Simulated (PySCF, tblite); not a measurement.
# C₅H₉GeNO: geometry, infrared bands and NMR shifts

What infrared bands and NMR shifts should C₅H₉GeNO (`C=C=C[C](=O)[GeH2][NH]C`) show?

Computed with tblite 0.8.0 and PySCF 2.14.0, with density-fitted response routines of our own, on a single molecule in the gas phase. Atoms count from 0, in the outputs and in this text.

## Step 1: The starting structure

17 atoms, charge 0, multiplicity 1; geometry from: force field or distance geometry start.

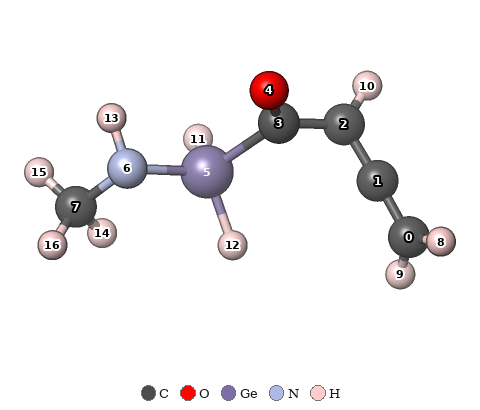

As it starts; carbon dark grey, oxygen red, germanium purple, nitrogen light blue, hydrogen pink, atoms numbered.

## Step 2: Relaxing the molecule with GFN2-xTB

Job settings and geometry (Å):

```
{"job": {"kind": "relax", "xc": "GFN2-xTB", "basis": "xTB"}, "charge": 0, "multiplicity": 1}
C     -3.376400     1.186000     0.505800
C     -2.793200     0.102500     0.105200
C     -2.166400    -0.991600    -0.258100
C     -0.860000    -1.194000     0.321600
O     -0.669600    -2.057100     1.243400
Ge     0.589500    -0.108000    -0.344700
N      2.192600    -0.419700     0.537600
C      3.229800     0.439500    -0.007800
H     -3.993900     1.117900     1.363600
H     -3.191700     2.064600    -0.086100
H     -2.667600    -1.617600    -0.949700
H      0.719100    -0.466700    -1.840000
H      0.130200     1.361300    -0.128700
H      2.471600    -1.417300     0.341800
H      2.711100     1.142600    -0.704500
H      3.931800    -0.168500    -0.580000
H      3.736100     1.038300     0.769600
```

Launch:

```bash
$ OMP_NUM_THREADS=1 python probes_run.py task.json out
```

One launch serves the whole session: the jobs run in the order shown.

What it wrote:

```text
step      E/eV     max force
  0    -654.84758    5.248
  1    -655.02048    5.454
  2    -655.18389    1.196
  3    -655.22978    0.807
  4    -655.35063    1.791
  5    -655.40604    1.747
  6    -655.44429    0.639
  7    -655.47808    0.454
  8    -655.49425    0.467
  9    -655.51743    0.402
 10    -655.53339    0.279
 11    -655.54823    0.280
 12    -655.55899    0.279
 13    -655.56760    0.286
 14    -655.57597    0.249
 15    -655.58364    0.286
 16    -655.59060    0.234
 17    -655.59713    0.335
 18    -655.60418    0.358
 19    -655.61019    0.202
 20    -655.61458    0.159
 21    -655.61746    0.132
 22    -655.62065    0.185
 23    -655.62412    0.178
 24    -655.62898    0.207
 25    -655.63529    0.202
 26    -655.64306    0.240
 27    -655.65069    0.236
 28    -655.65742    0.254
 29    -655.66316    0.232
 30    -655.66938    0.224
 31    -655.67595    0.193
 32    -655.68121    0.184
 33    -655.68781    0.259
 34    -655.69703    0.276
 35    -655.70768    0.261
 36    -655.72072    0.418
 37    -655.73058    0.334
 38    -655.73918    0.259
 39    -655.74530    0.268
 40    -655.75664    0.281
 41    -655.76511    0.237
 42    -655.77121    0.237
 43    -655.77517    0.254
 44    -655.77966    0.221
 45    -655.78548    0.192
 46    -655.79270    0.209
 47    -655.79730    0.183
 48    -655.80199    0.181
 49    -655.80592    0.230
 50    -655.81011    0.202
 51    -655.81316    0.106
 52    -655.81506    0.157
 53    -655.81660    0.096
 54    -655.81793    0.081
 55    -655.81911    0.078
 56    -655.82064    0.074
 57    -655.82182    0.075
 58    -655.82293    0.081
 59    -655.82409    0.085
 60    -655.82505    0.070
 61    -655.82575    0.058
 62    -655.82630    0.054
 63    -655.82685    0.050
 64    -655.82746    0.051
 65    -655.82821    0.070
 66    -655.82916    0.075
 67    -655.83040    0.076
 68    -655.83190    0.097
 69    -655.83354    0.117
 70    -655.83485    0.117
 71    -655.83617    0.097
 72    -655.83725    0.069
 73    -655.83853    0.094
 74    -655.83983    0.116
 75    -655.84169    0.125
 76    -655.84376    0.129
 77    -655.84588    0.102
 78    -655.84758    0.099
 79    -655.84938    0.140
 80    -655.85134    0.191
 81    -655.85359    0.146
 82    -655.85484    0.189
 83    -655.85569    0.075
 84    -655.85622    0.070
 85    -655.85677    0.056
 86    -655.85745    0.062
 87    -655.85821    0.065
 88    -655.85888    0.071
 89    -655.85961    0.089
 90    -655.86015    0.051
 91    -655.86060    0.055
 92    -655.86100    0.052
 93    -655.86147    0.055
 94    -655.86184    0.053
 95    -655.86211    0.049
 96    -655.86231    0.042
 97    -655.86259    0.041
 98    -655.86296    0.057
 99    -655.86333    0.052
100    -655.86359    0.048
101    -655.86380    0.047
102    -655.86405    0.040
103    -655.86463    0.056
104    -655.86505    0.052
105    -655.86542    0.036
106    -655.86571    0.035
107    -655.86605    0.043
108    -655.86643    0.055
109    -655.86683    0.129
110    -655.86730    0.076
111    -655.86806    0.072
112    -655.86923    0.113
113    -655.87039    0.119
114    -655.87167    0.116
115    -655.87267    0.092
116    -655.87356    0.155
117    -655.87488    0.094
118    -655.87627    0.069
119    -655.87709    0.086
120    -655.87748    0.045
121    -655.87770    0.043
122    -655.87804    0.043
123    -655.87840    0.044
124    -655.87873    0.050
125    -655.87902    0.057
126    -655.87923    0.044
127    -655.87953    0.049
128    -655.87997    0.052
129    -655.88048    0.057
130    -655.88101    0.049
131    -655.88098    0.085
132    -655.88154    0.029
133    -655.88163    0.029
134    -655.88179    0.024
135    -655.88192    0.034
136    -655.88228    0.057
137    -655.88276    0.075
138    -655.88338    0.090
139    -655.88404    0.080
140    -655.88464    0.059
141    -655.88511    0.051
142    -655.88550    0.048
143    -655.88590    0.037
144    -655.88629    0.054
145    -655.88669    0.041
146    -655.88713    0.052
147    -655.88768    0.059
148    -655.88826    0.098
149    -655.88889    0.085
150    -655.88961    0.092
151    -655.89092    0.069
152    -655.89166    0.083
153    -655.89262    0.057
154    -655.89319    0.058
155    -655.89353    0.032
156    -655.89374    0.031
157    -655.89390    0.031
158    -655.89406    0.037
159    -655.89426    0.042
160    -655.89452    0.037
161    -655.89468    0.035
162    -655.89485    0.032
163    -655.89506    0.036
164    -655.89530    0.031
165    -655.89552    0.030
166    -655.89564    0.021
167    -655.89569    0.011
168    -655.89571    0.008
```

Relaxation path: (not every step is listed)

| step | energy from step 0 (eV) | largest force (eV/Å) |
| --- | --- | --- |
| 0 | 0.0000 | 5.2484 |
| 1 | -0.1729 | 5.4536 |
| 2 | -0.3363 | 1.1959 |
| 3 | -0.3822 | 0.8072 |
| 4 | -0.5031 | 1.7907 |
| 5 | -0.5585 | 1.7470 |
| 6 | -0.5967 | 0.6392 |
| 7 | -0.6305 | 0.4541 |
| 8 | -0.6467 | 0.4671 |
| 23 | -0.7765 | 0.1782 |
| 38 | -0.8916 | 0.2595 |
| 53 | -0.9690 | 0.0963 |
| 68 | -0.9843 | 0.0970 |
| 83 | -1.0081 | 0.0745 |
| 98 | -1.0154 | 0.0567 |
| 113 | -1.0228 | 0.1186 |
| 128 | -1.0324 | 0.0518 |
| 143 | -1.0383 | 0.0368 |
| 158 | -1.0465 | 0.0371 |
| 163 | -1.0475 | 0.0360 |
| 164 | -1.0477 | 0.0310 |
| 165 | -1.0479 | 0.0304 |
| 166 | -1.0481 | 0.0211 |
| 167 | -1.0481 | 0.0110 |
| 168 | -1.0481 | 0.0079 |

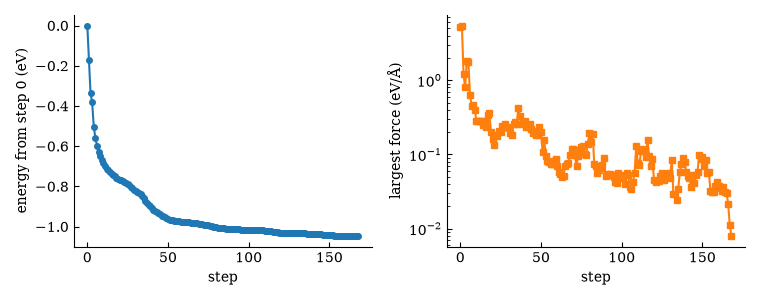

Energy and largest force along the relaxation.

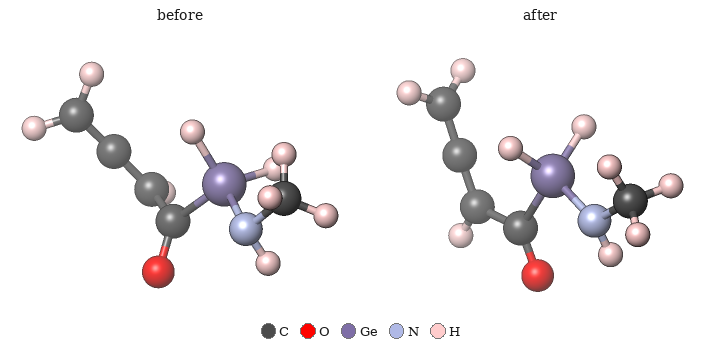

Before and after, at one scale.

Close pairs (by a distance rule), those that changed most:

| bond | before (Å) | after (Å) | change (Å) |
| --- | --- | --- | --- |
| C3–Ge5 | 1.930 | 2.011 | +0.081 |
| C3–O4 | 1.277 | 1.210 | -0.067 |
| Ge5–N6 | 1.856 | 1.804 | -0.052 |
| N6–H13 | 1.054 | 1.011 | -0.043 |
| Ge5–H12 | 1.554 | 1.514 | -0.040 |
| C7–H14 | 1.117 | 1.090 | -0.028 |
| C2–H10 | 1.059 | 1.082 | +0.023 |
| C2–C3 | 1.444 | 1.464 | +0.020 |

The next job starts from the end point, and lists it.

## Step 3: Harmonic vibrations with GFN2-xTB

Job settings and geometry (Å):

```
{"job": {"kind": "ir", "xc": "GFN2-xTB", "basis": "xTB"}, "charge": 0, "multiplicity": 1}
C     -3.230123     1.168366    -0.146260
C     -2.758112    -0.008627     0.093895
C     -2.235000    -1.180329     0.333564
C     -0.785073    -1.379716     0.309953
O     -0.275191    -2.455182     0.526067
Ge     0.391285     0.195177    -0.113521
N      2.058463    -0.400219     0.235396
C      3.269680     0.347997    -0.042156
H     -3.404202     1.880051     0.644378
H     -3.495954     1.481390    -1.142896
H     -2.846667    -2.044424     0.558987
H      0.162155     0.724391    -1.532851
H      0.187527     1.408352     0.769092
H      2.191580    -1.393811     0.102726
H      3.090211     1.396252     0.195013
H      3.587523     0.286950    -1.089283
H      4.084901    -0.014589     0.586910
```

What it wrote:

```text
mode    cm-1     km/mol
  1      40.0      0.99
  2      61.6      1.60
  3      75.5      0.70
  4      86.8      1.15
  5      96.5      0.49
  6     150.0      4.07
  7     232.3      0.87
  8     249.6      8.32
  9     290.3     13.11
 10     333.9     13.54
 11     338.7     14.33
 12     418.8     57.57
 13     480.9     94.02
 14     511.6    101.67
 15     559.8     30.69
 16     569.3     34.20
 17     611.9    134.22
 18     647.3      1.92
 19     680.7    212.65
 20     840.1     48.05
 21     849.1     25.98
 22     852.1    163.25
 23     930.4      1.12
 24    1054.3     74.03
 25    1061.7     24.73
 26    1098.4     27.73
 27    1120.2     59.36
 28    1129.3     54.27
 29    1276.7     33.68
 30    1322.0     42.92
 31    1404.8      2.77
 32    1420.6      5.55
 33    1488.4      3.87
 34    1500.2      2.57
 35    1687.0    542.90
 36    1753.4    370.40
 37    1897.2    421.96
 38    2054.7    309.21
 39    2900.1     75.07
 40    2972.7     61.97
 41    3002.2     29.53
 42    3038.7     10.72
 43    3078.6      0.28
 44    3088.7      1.29
 45    3400.6      1.68
```

The strongest bands and the atoms that carry them (share of the mass-weighted mode):

| cm⁻¹ | km/mol | atoms |
| --- | --- | --- |
| 512 | 101.7 | C2 24 %, C3 23 %, C1 21 % |
| 612 | 134.2 | H13 25 %, N6 23 %, Ge5 16 %, H12 15 % |
| 681 | 212.7 | H12 39 %, H11 24 %, N6 17 % |
| 852 | 163.2 | H12 51 %, H11 42 % |
| 1687 | 542.9 | C3 58 %, O4 40 % |
| 1753 | 370.4 | H11 96 % |
| 1897 | 422.0 | H12 97 % |
| 2055 | 309.2 | C1 67 %, C0 17 %, C2 14 % |

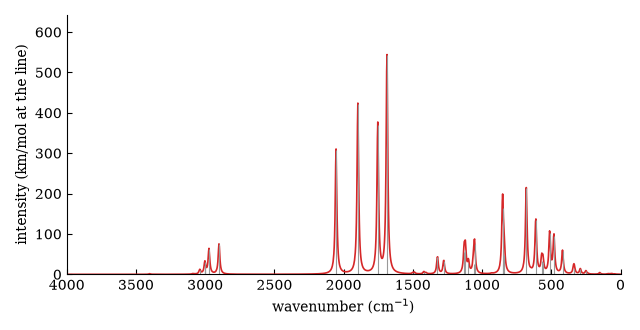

The infrared spectrum from these modes, unscaled. Lines are broadened to a width of 14 cm⁻¹ (Lorentzian).

## Step 4: NMR shieldings: PBE0/pcSseg-1

Same as in step 3 but for these lines:

```diff
@@ -1,2 +1,2 @@
-{"job": {"kind": "ir", "xc": "GFN2-xTB", "basis": "xTB"}, "charge": 0, "multiplicity": 1}
+{"job": {"kind": "nmr", "xc": "PBE0", "basis": "pcSseg-1"}, "charge": 0, "multiplicity": 1}
 C     -3.230123     1.168366    -0.146260
```

With the program's defaults for keys left out, this is: GIAO PBE0/pcSseg-1 NMR shielding, non-relativistic, gas phase.

What it wrote:

```text
coarse grid: 65864 points
cycle   1  E = -2401.7638295091  dE =  4.311e-01  |g| = 1.177e+00  |ddm| = 4.069e+00
cycle   2  E = -2401.0871703515  dE =  6.767e-01  |g| = 2.130e+00  |ddm| = 3.235e+00
cycle   3  E = -2401.9061712633  dE = -8.190e-01  |g| = 4.652e-01  |ddm| = 2.873e+00
cycle   4  E = -2401.9458790941  dE = -3.971e-02  |g| = 1.167e-01  |ddm| = 5.627e-01
cycle   5  E = -2401.9477006899  dE = -1.822e-03  |g| = 4.363e-02  |ddm| = 1.280e-01
cycle   6  E = -2401.9481105090  dE = -4.098e-04  |g| = 1.287e-02  |ddm| = 4.012e-02
cycle   7  E = -2401.9481435342  dE = -3.303e-05  |g| = 3.155e-03  |ddm| = 1.308e-02
cycle   8  E = -2401.9481452542  dE = -1.720e-06  |g| = 1.180e-03  |ddm| = 3.877e-03
final grid: 139632 points
cycle   9  E = -2401.9481198482  dE =  7.907e-07  |g| = 2.225e-03  |ddm| = 4.178e-03
cycle  10  E = -2401.9481161397  dE =  3.709e-06  |g| = 4.626e-03  |ddm| = 6.940e-03
cycle  11  E = -2401.9481210148  dE = -4.875e-06  |g| = 4.149e-04  |ddm| = 4.853e-03
cycle  12  E = -2401.9481210481  dE = -3.334e-08  |g| = 4.601e-05  |ddm| = 3.455e-04
cycle  13  E = -2401.9481210486  dE = -4.752e-10  |g| = 1.087e-05  |ddm| = 5.466e-05
converged SCF energy = -2401.9481210486

GIAO shielding tensors (ppm)
atom      isotropic    diamagn.    paramagn.     s11        s22        s33       span
  0 C      100.231     262.830    -162.600      4.131    126.613    169.949    165.818
  1 C      -50.602     268.099    -318.701    -72.163    -56.299    -23.346     48.817
  2 C       80.586     259.292    -178.705     18.378     92.628    130.753    112.376
  3 C      -36.877     253.238    -290.114   -120.002    -80.014     89.385    209.387
  4 O     -455.871     403.585    -859.456  -1281.086   -435.393    348.865   1629.952
  5 Ge    1477.573    2759.737   -1282.164   1332.775   1417.047   1682.897    350.122
  6 N      268.589     327.315     -58.725    230.379    256.632    318.756     88.376
  7 C      152.944     241.441     -88.497    127.588    144.160    187.085     59.496
  8 H       26.028      29.948      -3.921     24.082     25.102     28.898      4.815
  9 H       26.068      29.789      -3.721     24.131     25.126     28.946      4.815
 10 H       25.659      29.643      -3.984     23.922     26.133     26.922      2.999
 11 H       26.289      32.317      -6.028     19.177     22.983     36.708     17.531
 12 H       26.571      32.923      -6.353     19.267     23.688     36.756     17.489
 13 H       31.911      35.887      -3.977     20.229     31.318     44.186     23.957
 14 H       29.222      29.290      -0.068     24.471     27.404     35.790     11.319
 15 H       28.834      27.989       0.845     23.470     26.507     36.525     13.055
 16 H       28.667      26.967       1.700     23.293     26.365     36.344     13.051
```

Run time: 52 s. Hardware: 1 thread of Arm Neoverse V1, shared host; peak memory 1 GiB.

Shifts follow as δ = σ(reference) − σ, with reference shieldings (ppm) from runs at the same level and on the same kind of geometry: ¹H TMS 31.72, ¹³C TMS 186.9, ¹⁵N NH3 267.7, ¹⁷O H2O 336.1, ⁷³Ge GeMe4 1331. The references are single molecules in the gas phase, so shifts against H2O, NH3, PH3, H3PO4 or CFCl3 are not on the usual liquid scales and can be off by tens of ppm. Atoms listed in one row are averaged.

| atoms | environment | σ (ppm) | δ (ppm) |
| --- | --- | --- | --- |
| C1 | central carbon of an allene | -50.6 | 237.5 |
| C3 | carbonyl carbon | -36.9 | 223.8 |
| C2 | terminal carbon of a cumulated C=C=C unit | 80.6 | 106.3 |
| C0 | terminal carbon of a cumulated C=C=C unit | 100.2 | 86.7 |
| C7 | methyl carbon bonded to N | 152.9 | 34.0 |
| H10 | hydrogen on a terminal carbon of a cumulated C=C=C unit | 25.66 | 6.06 |
| H8, H9 | hydrogen on a terminal carbon of a cumulated C=C=C unit | 26.05 | 5.67 |
| H11, H12 | hydrogen on a germanium bonded to C, N | 26.43 | 5.29 |
| H14, H15, H16 | hydrogen on a methyl carbon bonded to N | 28.91 | 2.81 |
| H13 | hydrogen on a nitrogen bonded to C, Ge | 31.91 | -0.19 |
| O4 | carbonyl oxygen | -455.9 | 792.0 |
| Ge5 | germanium bonded to C, N, 2 H | 1478 | -147 |
| N6 | nitrogen bonded to C, Ge, H | 268.6 | -0.9 |

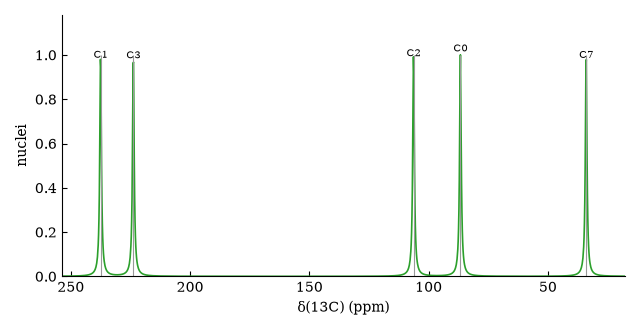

¹³C lines at the computed shifts, without couplings. Lines are broadened to a width of 0.81 ppm (Lorentzian).

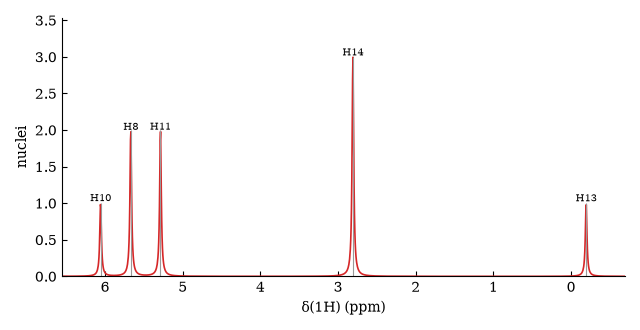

¹H lines at the computed shifts, without couplings. Lines are broadened to a width of 0.03 ppm (Lorentzian).

The run also stored atomic charges by several schemes (e):

| atoms | Mulliken | IAO | Hirshfeld | ESP fit |
| --- | --- | --- | --- | --- |
| C0 | -0.11 | -0.34 | -0.09 | -0.50 |
| C1 | -0.17 | 0.07 | 0.04 | 0.11 |
| C2 | -0.12 | -0.24 | -0.07 | -0.31 |
| C3 | 0.01 | 0.17 | 0.08 | 0.40 |
| O4 | -0.35 | -0.39 | -0.22 | -0.43 |
| Ge5 | 0.65 | 0.67 | 0.33 | 0.38 |
| N6 | -0.75 | -0.64 | -0.25 | -0.66 |
| C7 | -0.08 | -0.29 | -0.07 | -0.08 |

Hirshfeld charges:

C0 -0.09; C1 0.04; C2 -0.07; C3 0.08; O4 -0.22; Ge5 0.33; N6 -0.25; C7 -0.07; H8 0.07; H9 0.07; H10 0.07; H11 -0.09; H12 -0.08; H13 0.10; H14 0.04; H15 0.03; H16 0.04

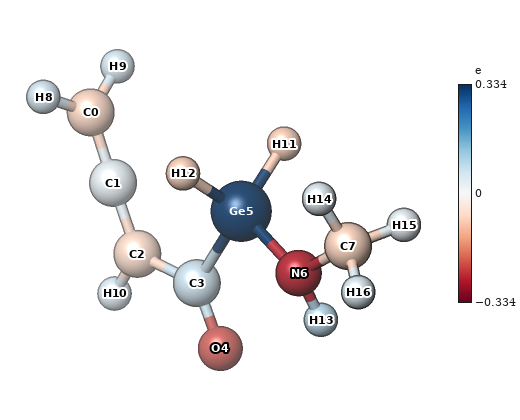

Hirshfeld charges, as colours on the atoms.

Mayer bond orders: C0–C1 2.09, C1–C2 1.73, C2–C3 1.01, C3–O4 1.88, C3–Ge5 0.78, Ge5–N6 0.95, N6–C7 0.97.

## Step 5: What came out

| quantity | value |
| --- | --- |
| strongest single infrared mode (GFN2-xTB) | 1687 cm⁻¹, 543 km/mol |
| zero-point energy (GFN2-xTB) | 75.3 kcal/mol |
| ¹³C shifts against TMS (PBE0/pcSseg-1) | 237.5, 223.8, 106.3, 86.7, 34.0 ppm |
| ¹H shifts against TMS (PBE0/pcSseg-1, means over atoms taken as alike) | 6.06, 5.67, 5.29, 2.81, -0.19 ppm |
| ¹⁷O shifts against H2O (PBE0/pcSseg-1) | 792.0 ppm |
| ⁷³Ge shifts against GeMe4 (PBE0/pcSseg-1) | -147 ppm |
| ¹⁵N shifts against NH3 (PBE0/pcSseg-1) | -0.9 ppm |

Over 168 steps the energy fell by 1.048 eV; of the close pairs, C3–Ge5 changed most, 1.930 to 2.011 Å. All 45 modes are real, so the xTB geometry is a minimum. The strongest single mode, at 1687 cm⁻¹, moves mainly C3 and O4. GFN2-xTB is a fitted tight-binding method: band positions and strengths are rough. Its intensities can rank the bands wrongly. The most deshielded carbon is C1 (central carbon of an allene), at 237.5 ppm: the central sp carbon of an allene is among the most deshielded carbons of hydrocarbons. At PBE0/pcSseg-1: The widest tensor belongs to O4: span 1630 ppm, with a paramagnetic part of -859 ppm. Spin-orbit coupling is left out, which matters for shieldings and couplings at and beside the heavy atoms.
